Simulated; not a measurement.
# CH6BNO2 (SMILES OBNCO): a chain of runs

Aim: a geometry optimisation (singlet CH6BNO2, PBE0/def2-SVP), then a geometry optimisation (doublet [CH6BNO2]+, UPBE0/def2-SVP), then a structure relaxation (doublet [CH6BNO2]−, UPBE0/def2-SVP), then a structure relaxation (doublet CH5BNO2, UPBE0/def2-SVP), then a geometry optimisation (doublet CH5BNO, UPBE0/def2-SVP), then a structure relaxation (doublet OH, UPBE0/def2-SVP), then a geometry optimisation (doublet CH5BNO2, UPBE0/def2-SVP) of CH6BNO2 and its partners. 

The results are computed with an electronic-structure code.

### Step 1. The structure to begin with

CH6BNO2 has 11 atoms, charge 0, and is taken as a singlet. SMILES: `OBNCO`. The shape is that of a PBE0-D4/def2-TZVP optimisation. This is a higher conformer, about 10 kJ/mol above the lowest found by a separate search. The run starts from this shape.

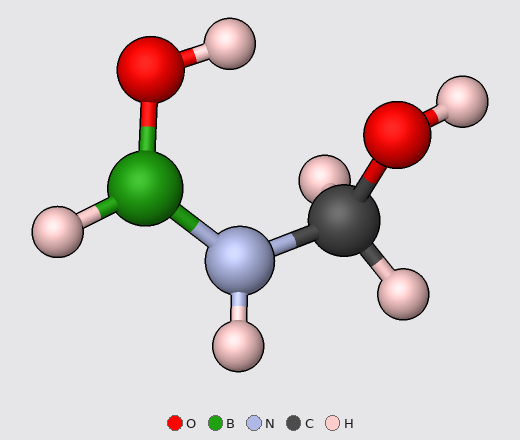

The structure, seen from a chosen angle (oxygen red, boron green, nitrogen light blue, carbon dark grey, hydrogen pink).

### Step 2. A structure relaxation at PBE0/def2-SVP (paw set gaussian, start density atoms) (run 1)

run.yaml

```yaml
crystal:
  periodic: [false, false, false]
  atoms:
    - {symbol: O, position_ang: [-0.365300, 1.867300, 0.524000]}
    - {symbol: B, position_ang: [-0.151000, 0.776300, 1.310700]}
    - {symbol: N, position_ang: [0.041300, -0.514500, 0.761600]}
    - {symbol: C, position_ang: [-0.074500, -0.827100, -0.621300]}
    - {symbol: O, position_ang: [0.833500, -0.016400, -1.360600]}
    - {symbol: H, position_ang: [-0.145900, 1.684700, -0.397300]}
    - {symbol: H, position_ang: [-0.135500, 0.915900, 2.499600]}
    - {symbol: H, position_ang: [0.344000, -1.265700, 1.354800]}
    - {symbol: H, position_ang: [-1.095800, -0.629000, -0.978300]}
    - {symbol: H, position_ang: [0.142100, -1.890000, -0.774600]}
    - {symbol: H, position_ang: [0.672700, -0.158500, -2.298200]}
basis:
  gaussian: {orbitals: def2-SVP}
hamiltonian: {xc: {name: PBE0}}
relax: {}
```

The run is started by

```
$ dft run run.yaml --threads 1 --pin off --max-ram 3480MiB --events-out events.jsonl --progress --plain --runs-dir runs
```

Log, cut to the lines that bear on the results:

```text
Warning: RAYON_NUM_THREADS=1 ignored (pool sized by the plan → 1); use --threads N
[...]
Functional definition: PBE0
  name "PBE0"
[...]
1104 factors; integrals over basis functions are off by at most 4.4e-4 eV
[...]
mean field -7383.43846070 eV, -271.3363587565 hartree, gradient 1.0e-5 eV, S^2 0.000000; 0 other end points of the search recorded, 0 dependent functions left out
[...]
reference -7383.43848522 eV, -271.3363596573 hartree; 20, 20 occupied and 80, 80 virtual orbitals, 1104 factors
relax step   1: F+E_penalty+E_count = -7383.43846070 eV  Δ(F+E_penalty+E_count) = +0.000e0 eV  max|allowed force component| = 4.944e-1 eV/Å  Δτ_max = 0.0000 Å  (26 SCF iters, accepted)
[...]
relax step   3: F+E_penalty+E_count = -7383.45546557 eV  Δ(F+E_penalty+E_count) = -4.513e-3 eV  max|allowed force component| = 1.238e-1 eV/Å  Δτ_max = 0.0564 Å  (29 SCF iters, accepted)
[...]
relax step   5: F+E_penalty+E_count = -7383.45836615 eV  Δ(F+E_penalty+E_count) = -2.653e-3 eV  max|allowed force component| = 1.411e-1 eV/Å  Δτ_max = 0.0299 Å  (30 SCF iters, accepted)
[...]
relax step   7: F+E_penalty+E_count = -7383.45947521 eV  Δ(F+E_penalty+E_count) = +2.263e-4 eV  max|allowed force component| = 5.101e-2 eV/Å  Δτ_max = 0.0514 Å  (30 SCF iters, rejected (line search))
[...]
relax step   9: F+E_penalty+E_count = -7383.46028030 eV  Δ(F+E_penalty+E_count) = -1.429e-4 eV  max|allowed force component| = 1.740e-2 eV/Å  Δτ_max = 0.0148 Å  (31 SCF iters, accepted)
[...]
relax step  11: F+E_penalty+E_count = -7383.46038538 eV  Δ(F+E_penalty+E_count) = -1.309e-5 eV  max|allowed force component| = 4.942e-3 eV/Å  Δτ_max = 0.0036 Å  (22 SCF iters, accepted)
1104 factors; integrals over basis functions are off by at most 4.7e-4 eV
[...]
mean field -7383.46038538 eV, -271.3371644736 hartree, gradient 1.2e-5 eV, S^2 0.000000; 1 other end points of the search recorded, 0 dependent functions left out
[...]
reference -7383.46040988 eV, -271.3371653740 hartree; 20, 20 occupied and 80, 80 virtual orbitals, 1104 factors
Total energy: -7383.46040988 eV, -271.3371653740 hartree
Atom 0 at    -0.254948     1.881687     0.497910 Å, force    -0.001407     0.000738     0.001157 eV/Å
Atom 1 at    -0.141859     0.792268     1.299884 Å, force     0.000058     0.002478    -0.000269 eV/Å
Atom 2 at     0.017746    -0.516294     0.765202 Å, force     0.001588    -0.004942     0.002128 eV/Å
Atom 3 at    -0.059760    -0.844983    -0.618934 Å, force    -0.000695    -0.000293    -0.000780 eV/Å
Atom 4 at     0.735838     0.064715    -1.355444 Å, force    -0.000579    -0.000407     0.000924 eV/Å
Atom 5 at    -0.002884     1.641589    -0.407408 Å, force     0.001031    -0.001229     0.000032 eV/Å
Atom 6 at    -0.178573     0.934760     2.501897 Å, force     0.000241    -0.000269    -0.000567 eV/Å
Atom 7 at     0.228144    -1.283575     1.387376 Å, force    -0.001540     0.003351    -0.002720 eV/Å
Atom 8 at    -1.106197    -0.790209    -0.989985 Å, force     0.001406     0.000060     0.000905 eV/Å
Atom 9 at     0.286299    -1.885382    -0.767747 Å, force    -0.000043     0.000478    -0.000317 eV/Å
Atom 10 at     0.541792    -0.051576    -2.292351 Å, force    -0.000060     0.000036    -0.000493 eV/Å
Dipole moment:    -0.049097    -0.682254    -0.559158 e Å
```

It took 76 s on 1 thread of AMD EPYC 7R43 (Zen 3), shared host; peak memory 0.22 GiB.

Step by step:

```
step  energy from the first frame kept (eV)  largest force (eV/Å)
   1                                 0.0000                0.6772
   2                                -0.0125                0.2786
   3                                -0.0170                0.1293
   4                                -0.0173                0.1713
   5                                -0.0199                0.1529
   6                                -0.0212                0.0411
   7                                -0.0210                0.0648
   8                                -0.0217                0.0195
   9                                -0.0218                0.0183
  10                                -0.0219                0.0220
  11                                -0.0219                0.0056
```

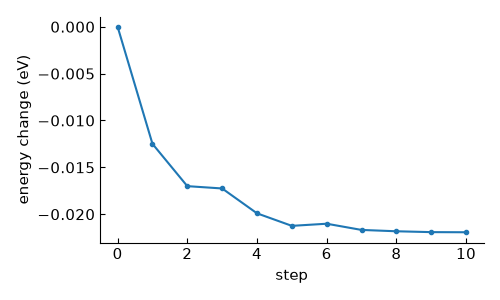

Energy along the run.

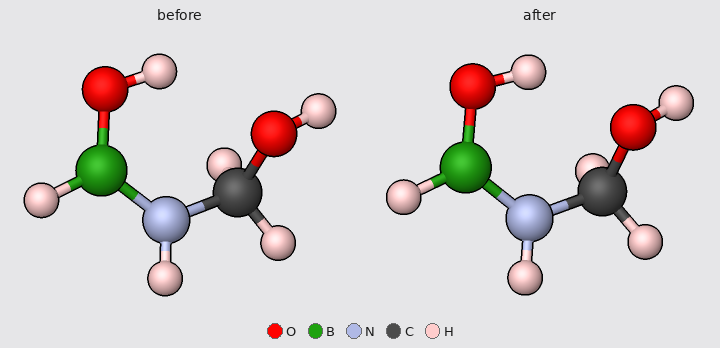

Before and after, at one scale.

After the run. Bond lengths: O1–B2 1.357 Å, B2–N3 1.423 Å, N3–C4 1.425 Å, C4–O5 1.415 Å, O1–H6 0.970 Å, B2–H7 1.211 Å, N3–H8 1.010 Å, C4–H9 1.112 Å, C4–H10 1.106 Å, O5–H11 0.964 Å. Some angles: O1–B2–N3 121.7°, B2–N3–C4 124.8°, N3–C4–O5 109.1°, O1–B2–H7 119.3°, N3–B2–H7 119.0°, B2–O1–H6 109.3°, B2–N3–H8 119.4°, C4–N3–H8 115.8°, N3–C4–H9 111.4°, N3–C4–H10 109.3°.

### Step 3. The doublet cation: a structure relaxation at UPBE0/def2-SVP (paw set gaussian, start density atoms) (run 2)

input.yaml

```yaml
crystal:
  periodic: [false, false, false]
  atoms:
    - symbol: O
      position_ang: [-0.365300, 1.867300, 0.524000]
    - symbol: B
      position_ang: [-0.151000, 0.776300, 1.310700]
    - symbol: "N"
      position_ang: [0.041300, -0.514500, 0.761600]
    - symbol: C
      position_ang: [-0.074500, -0.827100, -0.621300]
    - symbol: O
      position_ang: [0.833500, -0.016400, -1.360600]
    - symbol: H
      position_ang: [-0.145900, 1.684700, -0.397300]
    - symbol: H
      position_ang: [-0.135500, 0.915900, 2.499600]
    - symbol: H
      position_ang: [0.344000, -1.265700, 1.354800]
    - symbol: H
      position_ang: [-1.095800, -0.629000, -0.978300]
    - symbol: H
      position_ang: [0.142100, -1.890000, -0.774600]
    - symbol: H
      position_ang: [0.672700, -0.158500, -2.298200]
basis:
  gaussian:
    orbitals: def2-SVP
total_charge: 1
magnetization:
  spin_polarized: true
  initial_magnetization: 1
hamiltonian:
  xc: {name: PBE0}
relax: {}
```

The run is started by

```
$ dft run input.yaml --threads 1 --pin off --max-ram 3480MiB --events-out events.jsonl --progress --plain --runs-dir runs
```

Log, cut to the lines that bear on the results:

```text
Warning: RAYON_NUM_THREADS=1 ignored (pool sized by the plan → 1); use --threads N
[...]
[... 2 set-up lines as earlier in the session ...]
[...]
1103 factors; integrals over basis functions are off by at most 4.4e-4 eV
[...]
mean field -7373.73588393 eV, -270.9797956368 hartree, gradient 2.3e-5 eV, S^2 0.761031; 2 other end points of the search recorded, 0 dependent functions left out
[...]
reference -7373.73590807 eV, -270.9797965239 hartree; 20, 19 occupied and 80, 81 virtual orbitals, 1103 factors
relax step   1: F+E_penalty+E_count = -7373.73588393 eV  Δ(F+E_penalty+E_count) = +0.000e0 eV  max|allowed force component| = 3.389e0 eV/Å  Δτ_max = 0.0000 Å  (53 SCF iters, accepted)
[...]
relax step   3: F+E_penalty+E_count = -7374.27426068 eV  Δ(F+E_penalty+E_count) = -2.068e-1 eV  max|allowed force component| = 1.408e0 eV/Å  Δτ_max = 0.1949 Å  (37 SCF iters, accepted)
[...]
Atom 1 at    -0.063308     0.888501     1.338538 Å, force    -0.001358     0.000934     0.002274 eV/Å
Atom 2 at    -0.146010    -0.494424     0.696758 Å, force     0.002802     0.001421    -0.004368 eV/Å
Atom 3 at    -0.013092    -0.871499    -0.647503 Å, force    -0.002866    -0.004257    -0.001115 eV/Å
Atom 4 at     0.225785     0.200901    -1.449806 Å, force    -0.000833     0.001441     0.005955 eV/Å
Atom 5 at     0.276520     1.799628    -0.362692 Å, force    -0.000503     0.000350    -0.000098 eV/Å
Atom 6 at    -0.219538     0.913501     2.523456 Å, force     0.000306    -0.000219    -0.000056 eV/Å
Atom 7 at    -0.326036    -1.281043     1.329779 Å, force    -0.000299     0.000833     0.000088 eV/Å
Atom 8 at    -0.939297    -1.448212    -0.924638 Å, force     0.000732     0.000033    -0.000429 eV/Å
Atom 9 at     0.787966    -1.660916    -0.694761 Å, force     0.000365    -0.000040     0.000627 eV/Å
Atom 10 at     0.316492    -0.051233    -2.379945 Å, force     0.000638    -0.000421    -0.002154 eV/Å
Dipole moment:    -0.083096    -1.086183    -0.377313 e Å
```

Wall time 1.7 min (1 thread of AMD EPYC 7R43 (Zen 3), shared host); peak memory 0.27 GiB.

Steps, from the record of the run:

```
step  energy from the first frame kept (eV)  largest force (eV/Å)
   1                                 0.0000                3.4963
   2                                -0.3315                2.1789
   3                                -0.5384                1.4873
   4                                -0.6457                0.6515
   5                                -0.6940                0.4761
   6                                -0.7040                0.4666
   7                                -0.7159                0.1839
   8                                -0.7180                0.1312
   9                                -0.7182                0.0677
  10                                -0.7183                0.0062
```

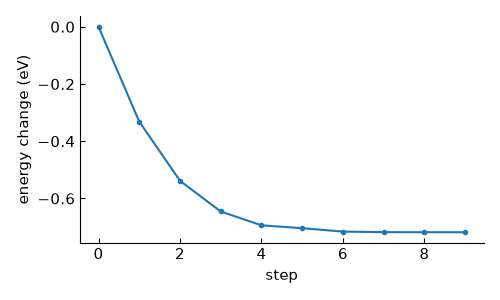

Energy along the run.

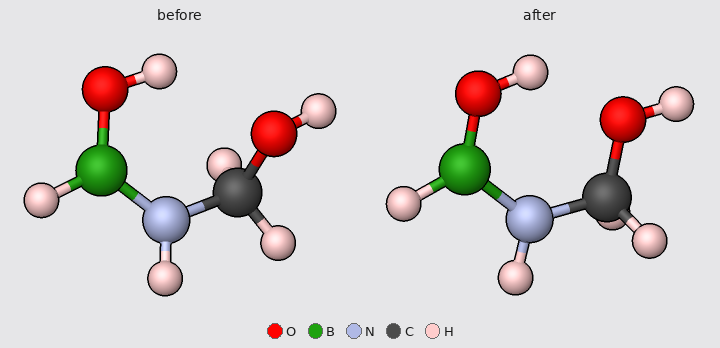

Before and after, at one scale.

After the run. Bond lengths: O1–B2 1.317 Å, B2–N3 1.527 Å, N3–C4 1.402 Å, C4–O5 1.360 Å, O1–H6 0.972 Å, B2–H7 1.195 Å, N3–H8 1.026 Å, C4–H9 1.126 Å, C4–H10 1.126 Å, O5–H11 0.968 Å. Some angles: O1–B2–N3 120.0°, B2–N3–C4 129.9°, N3–C4–O5 111.7°, O1–B2–H7 124.7°, N3–B2–H7 115.4°, B2–O1–H6 117.0°, B2–N3–H8 116.4°, C4–N3–H8 113.7°, N3–C4–H9 107.2°, N3–C4–H10 107.2°.

### Step 4. The doublet anion: a structure relaxation at UPBE0/def2-SVP (paw set gaussian, start density atoms) (run 3)

in.yaml

```yaml
crystal:
  periodic: [false, false, false]
  atoms:
    - symbol: O
      position_ang: [-0.365300, 1.867300, 0.524000]
    - symbol: B
      position_ang: [-0.151000, 0.776300, 1.310700]
    - symbol: N
      position_ang: [0.041300, -0.514500, 0.761600]
    - symbol: C
      position_ang: [-0.074500, -0.827100, -0.621300]
    - symbol: O
      position_ang: [0.833500, -0.016400, -1.360600]
    - symbol: H
      position_ang: [-0.145900, 1.684700, -0.397300]
    - symbol: H
      position_ang: [-0.135500, 0.915900, 2.499600]
    - symbol: H
      position_ang: [0.344000, -1.265700, 1.354800]
    - symbol: H
      position_ang: [-1.095800, -0.629000, -0.978300]
    - symbol: H
      position_ang: [0.142100, -1.890000, -0.774600]
    - symbol: H
      position_ang: [0.672700, -0.158500, -2.298200]
basis:
  gaussian: {orbitals: def2-SVP}
total_charge: -1
hamiltonian: {xc: pbe0}
magnetization: {spin_polarized: true, initial_magnetization: 1}
relax: {}
```

The run is started by

```
$ dft run in.yaml --threads 1 --pin off --max-ram 3480MiB --events-out events.jsonl --progress --plain --runs-dir runs
```

Log, cut to the lines that bear on the results:

```text
Warning: RAYON_NUM_THREADS=1 ignored (pool sized by the plan → 1); use --threads N
[...]
[... 2 set-up lines as earlier in the session ...]
[...]
1105 factors; integrals over basis functions are off by at most 4.4e-4 eV
[...]
mean field -7380.75926064 eV, -271.2378999703 hartree, gradient 3.3e-5 eV, S^2 0.752638; 2 other end points of the search recorded, 0 dependent functions left out
[...]
reference -7380.75928823 eV, -271.2379009843 hartree; 21, 20 occupied and 79, 80 virtual orbitals, 1105 factors
relax step   1: F+E_penalty+E_count = -7380.75926064 eV  Δ(F+E_penalty+E_count) = +0.000e0 eV  max|allowed force component| = 2.089e0 eV/Å  Δτ_max = 0.0000 Å  (51 SCF iters, accepted)
[...]
relax step   6: F+E_penalty+E_count = -7381.07358128 eV  Δ(F+E_penalty+E_count) = -1.605e-2 eV  max|allowed force component| = 1.829e-1 eV/Å  Δτ_max = 0.0547 Å  (36 SCF iters, accepted)
[...]
Atom 1 at    -0.213996     0.782332     1.211888 Å, force     0.000183     0.002374     0.007918 eV/Å
Atom 2 at     0.003549    -0.552598     0.732288 Å, force     0.002119     0.005647    -0.007989 eV/Å
Atom 3 at    -0.049499    -0.946377    -0.654767 Å, force    -0.003325    -0.009014     0.005977 eV/Å
Atom 4 at     1.003943    -0.515543    -1.450053 Å, force     0.001918    -0.004442     0.004379 eV/Å
Atom 5 at    -0.324774     1.676410    -0.590704 Å, force    -0.000313    -0.000516    -0.002466 eV/Å
Atom 6 at     0.014057     0.940389     2.417246 Å, force    -0.000997     0.000200    -0.002105 eV/Å
Atom 7 at     0.559349    -1.161182     1.321031 Å, force     0.000338    -0.000915    -0.001119 eV/Å
Atom 8 at    -1.001225    -0.526291    -1.060525 Å, force     0.000914     0.000392    -0.000908 eV/Å
Atom 9 at    -0.089846    -2.052226    -0.709499 Å, force    -0.000732     0.000293    -0.002501 eV/Å
Atom 10 at     0.738121     0.467919    -1.643029 Å, force    -0.001074     0.007820    -0.002436 eV/Å
Dipole moment:     0.030296    -0.783024     0.276064 e Å
```

Wall time 3.8 min (1 thread of AMD EPYC 7R43 (Zen 3), shared host); peak memory 0.29 GiB.

Steps, from the record of the run:

```
step  energy from the first frame kept (eV)  largest force (eV/Å)
   1                                 0.0000                2.1318
   2                                -0.1987                0.6404
   3                                -0.2491                1.0211
   4                                -0.2805                0.9328
   5                                -0.2983                0.3297
   6                                -0.3143                0.2283
   7                                -0.3327                1.1981
   8                                -0.4345                1.4522
   9                                -0.5602                0.9862
  10                                -0.6220                0.6097
  11                                -0.6611                0.5247
  12                                -0.6831                0.4264
  13                                -0.6945                0.2959
  14                                -0.6837                0.6405
  15                                -0.7035                0.1421
  16                                -0.7036                0.0852
  17                                -0.7045                0.0356
  18                                -0.7043                0.1330
  19                                -0.7046                0.0141
  20                                -0.7046                0.0113
```

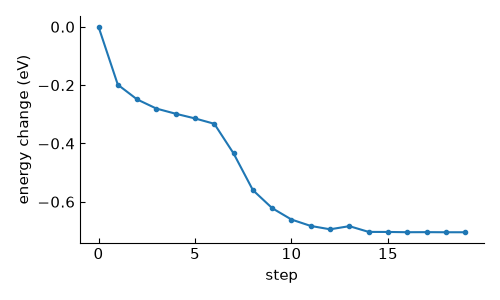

Energy along the run.

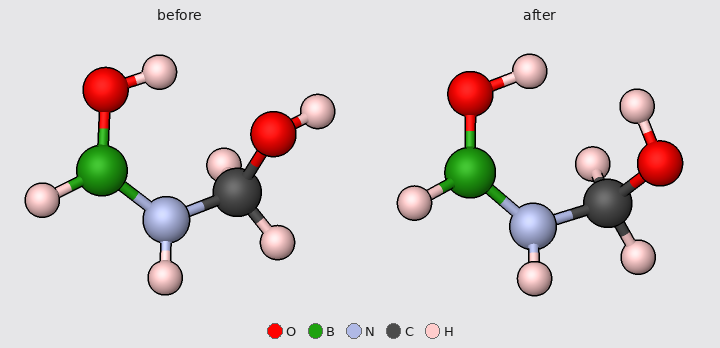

Before and after, at one scale.

After the run. Bond lengths: O1–B2 1.347 Å, B2–N3 1.435 Å, N3–C4 1.443 Å, C4–O5 1.388 Å, O1–H6 1.078 Å, B2–H7 1.237 Å, N3–H8 1.013 Å, C4–H9 1.117 Å, C4–H10 1.108 Å, O5–H11 1.037 Å. Some angles: O1–B2–N3 125.1°, B2–N3–C4 124.7°, N3–C4–O5 116.0°, O1–B2–H7 120.2°, N3–B2–H7 114.6°, B2–O1–H6 112.0°, B2–N3–H8 116.6°, C4–N3–H8 114.5°, N3–C4–H9 106.1°, N3–C4–H10 108.7°.

### Step 5. CH5BNO2: a structure relaxation at UPBE0/def2-SVP (paw set gaussian, start density atoms) (run 4)

Edit input.yaml of step 3 so:

```diff
@@ -1 +1,4 @@
+basis:
+  gaussian:
+    orbitals: def2-SVP
 crystal:
@@ -7,3 +10,3 @@
       position_ang: [-0.151000, 0.776300, 1.310700]
-    - symbol: "N"
+    - symbol: N
       position_ang: [0.041300, -0.514500, 0.761600]
@@ -13,4 +16,2 @@
       position_ang: [0.833500, -0.016400, -1.360600]
-    - symbol: H
-      position_ang: [-0.145900, 1.684700, -0.397300]
     - symbol: H
@@ -25,6 +26,2 @@
       position_ang: [0.672700, -0.158500, -2.298200]
-basis:
-  gaussian:
-    orbitals: def2-SVP
-total_charge: 1
 magnetization:
@@ -33,3 +30,3 @@
 hamiltonian:
-  xc: {name: PBE0}
+  xc: pbe0
 relax: {}
```

The run is started by

```
$ dft run input.yaml --threads 1 --pin off --max-ram 3480MiB --events-out events.jsonl --progress --plain --runs-dir runs
```

Log, cut to the lines that bear on the results:

```text
Warning: RAYON_NUM_THREADS=1 ignored (pool sized by the plan → 1); use --threads N
[...]
[... 2 set-up lines as earlier in the session ...]
[...]
1049 factors; integrals over basis functions are off by at most 4.3e-4 eV
[...]
mean field -7364.86024811 eV, -270.6536220363 hartree, gradient 4.4e-5 eV, S^2 0.754582; 2 other end points of the search recorded, 0 dependent functions left out
[...]
reference -7364.86027124 eV, -270.6536228864 hartree; 20, 19 occupied and 75, 76 virtual orbitals, 1049 factors
relax step   1: F+E_penalty+E_count = -7364.86024811 eV  Δ(F+E_penalty+E_count) = +0.000e0 eV  max|allowed force component| = 1.313e0 eV/Å  Δτ_max = 0.0000 Å  (62 SCF iters, accepted)
[...]
relax step   6: F+E_penalty+E_count = -7364.98731580 eV  Δ(F+E_penalty+E_count) = -5.268e-3 eV  max|allowed force component| = 1.094e-1 eV/Å  Δτ_max = 0.0332 Å  (42 SCF iters, accepted)
[...]
Total energy: -7365.01163893 eV, -270.6591855466 hartree
Atom 0 at    -1.138768     1.663963     0.926468 Å, force    -0.000264    -0.000412    -0.000395 eV/Å
Atom 1 at    -0.317600     0.722800     1.378833 Å, force    -0.000337     0.001939     0.001072 eV/Å
Atom 2 at     0.140995    -0.416232     0.692305 Å, force     0.003277    -0.006367    -0.000948 eV/Å
Atom 3 at    -0.077860    -0.685217    -0.690710 Å, force    -0.001828     0.005160    -0.001287 eV/Å
Atom 4 at     1.089913    -0.405137    -1.413374 Å, force    -0.000653    -0.001206     0.000344 eV/Å
Atom 5 at     0.007951     0.935950     2.541583 Å, force    -0.000160    -0.000298     0.000239 eV/Å
Atom 6 at     0.828208    -1.011977     1.137488 Å, force    -0.000684     0.002167     0.002108 eV/Å
Atom 7 at    -0.929001    -0.058760    -1.020524 Å, force    -0.000347    -0.000265    -0.000463 eV/Å
Atom 8 at    -0.372660    -1.746532    -0.824872 Å, force     0.000539    -0.000131     0.000409 eV/Å
Atom 9 at     0.980321    -0.740558    -2.309498 Å, force     0.000457    -0.000586    -0.001080 eV/Å
Dipole moment:     0.076582    -0.577544    -0.228410 e Å
```

Run time: 3.6 min. Hardware: 1 thread of AMD EPYC 7R43 (Zen 3), shared host; peak memory 0.27 GiB.

Step by step:

```
step  energy from the first frame kept (eV)  largest force (eV/Å)
   1                                 0.0000                1.3720
   2                                -0.0503                0.9207
   3                                -0.0674                0.6852
   4                                -0.1073                0.4613
   5                                -0.1218                0.1977
   6                                -0.1271                0.1315
   7                                -0.1280                0.3266
   8                                -0.1320                0.1364
   9                                -0.1332                0.2158
  10                                -0.1341                0.1011
  11                                -0.1357                0.0712
  12                                -0.1357                0.5314
  13                                -0.1377                0.0808
  14                                -0.1390                0.4108
  15                                -0.1414                0.3027
  16                                -0.1445                0.2516
  17                                -0.1491                0.0564
  18                                -0.1503                0.0428
  19                                -0.1082                1.6678
  20                                -0.1509                0.0186
  21                                -0.1513                0.0448
  22                                -0.1513                0.0210
  23                                -0.1514                0.0072
```

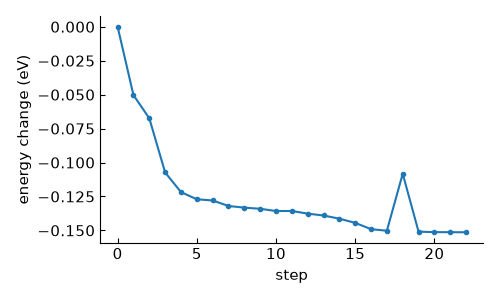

Energy along the run.

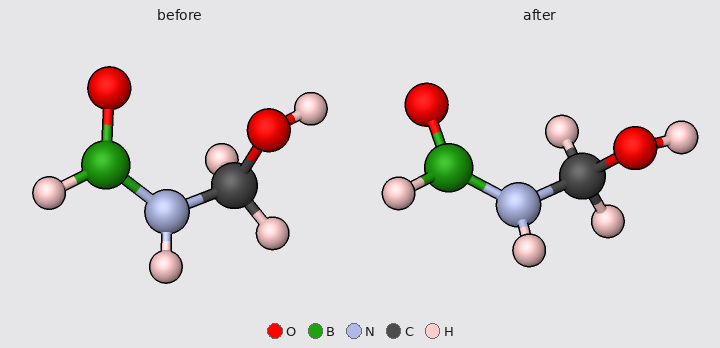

Before and after, at one scale.

After the run. Bond lengths: O1–B2 1.328 Å, B2–N3 1.407 Å, N3–C4 1.426 Å, C4–O5 1.402 Å, B2–H6 1.226 Å, N3–H7 1.013 Å, C4–H8 1.107 Å, C4–H9 1.110 Å, O5–H10 0.963 Å. Some angles: O1–B2–N3 127.5°, B2–N3–C4 125.2°, N3–C4–O5 109.5°, O1–B2–H6 111.3°, N3–B2–H6 121.1°, B2–N3–H7 118.9°, C4–N3–H7 114.8°, N3–C4–H8 107.5°, N3–C4–H9 109.8°, O5–C4–H8 112.0°.

[end of part 1 of 2]
